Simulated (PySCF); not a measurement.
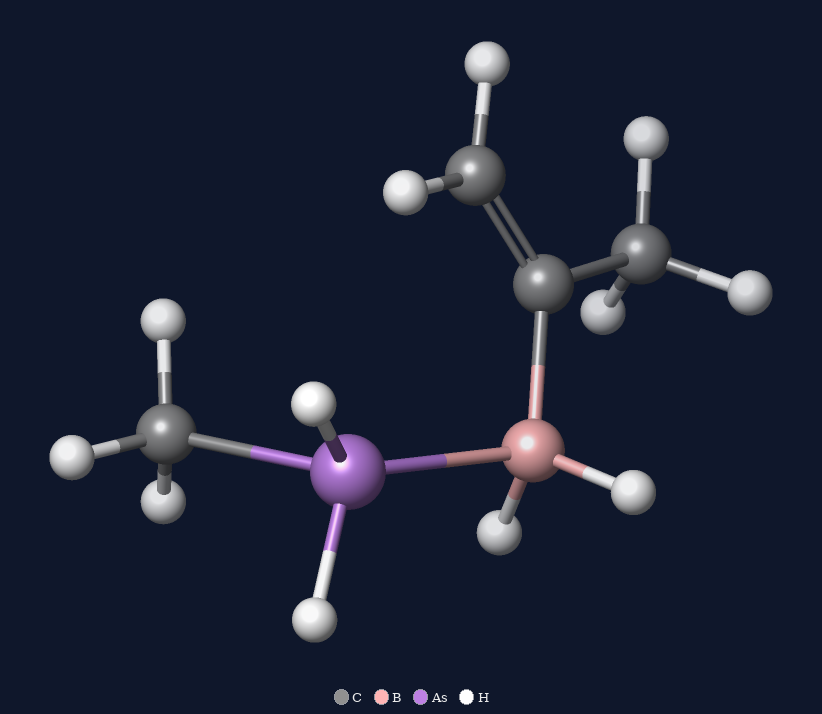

The geometry was computed by an optimisation with GFN2-xTB. No frequency run is at hand to confirm it as a minimum. Properties computed with B3LYP/def2-SVPD, gas phase (PySCF 2.14.0). Excitations: vertical, linear response.

> What is the brightest of the 8 lowest singlets?

6.83 eV.

> What is the HOMO energy (Kohn–Sham orbital)?

−6.42 eV.

> What is the dipole moment?

3.67 D.

> What is the HOMO–LUMO gap?

6.08 eV.

The geometry is semi-empirical. Around As, B such bond lengths and angles can be off by a tenth of an ångström or more and by several degrees, and values that hang on the shape move with them.

The TDDFT B3LYP/def2-SVPD run behind this (18 atoms in its input) took 44 s of wall time on one thread of Arm Neoverse V1, with a peak memory of 0.93 GiB. The host was shared with other jobs.
